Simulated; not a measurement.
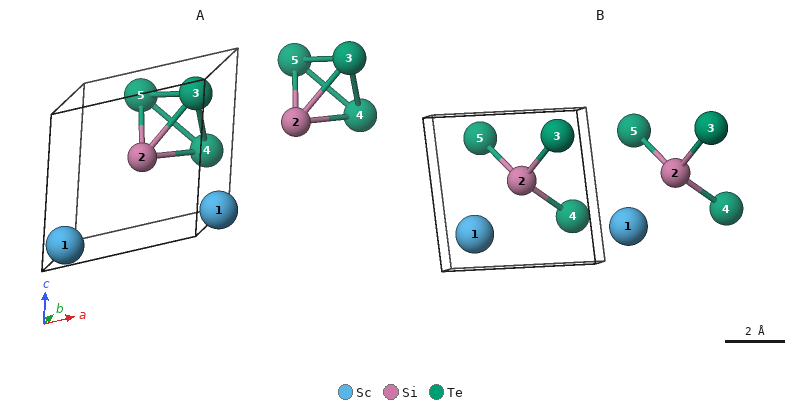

Two geometries of solid ScSiTe3 (a generated structure, set up in R3m) (coarse preliminary run), drawn at one scale. One is the start of a relaxation, the other its converged end. Style: ball-and-stick. Shown: the cell of the calculation, repeated 2 × 1 × 1 with one cell outlined, slightly off an axis.

The calculation used DFT PBE, scalar-relativistic, plane waves, PAW. (plane-wave cutoff 420 eV; k-point mesh 3 × 3 × 3; occupations gaussian; smearing width 0.1 eV; no spin polarisation; cell and atoms relaxed; force threshold 0.04 eV/Å; at most 70 steps)

Q: Which one is relaxed?

A: Structure B is the relaxed one. The largest move relative to the cell is that of Sc1, 0.94 Å along [1 1 1]. Largest moves by element: Sc 0.94 Å, Te 0.57 Å, Si 0.37 Å. The drawn cell changes as follows: a = b = c 5.390 → 5.300 Å (−1.7 %), α 73.6° → 93.6°, β 73.6° → 93.6°, γ 73.6° → 93.6°; the volume changes by +5.3 %. Among the contacts that change: Sc1–Si2 4.596 → 2.798 Å, Te3–Te4 2.934 → 4.134 Å, Sc1–Te3 2.215 → 2.899 Å, Si2–Te3 2.866 → 2.550 Å. Among the angles between lasting bonds that change: Te3–Si2–Te4 61.6° → 108.3°, Te3–Sc1–Te4 105.3° → 76.6°, Sc1–Te4–Si2 149.6° → 156.3°. The space group stays R3m (No. 160). Over 13 accepted moves (15 points after the start) the energy falls by 1381 meV per atom. The largest force component goes from 11 to 0.0083 eV/Å. Pressure: 24.42 GPa at the start and 0.01 GPa at the end. The SCF was repeated twice at an unchanged geometry on a basis and grid sized afresh for the cell, which shifted the energy by 8.8 meV per atom at most. Cost: 53 s on 1 thread of Arm Neoverse V2, with other jobs on the host, peak memory 0.38 GiB.

Limits of the set-up: the k-point mesh is coarse for a cell with partly filled bands.
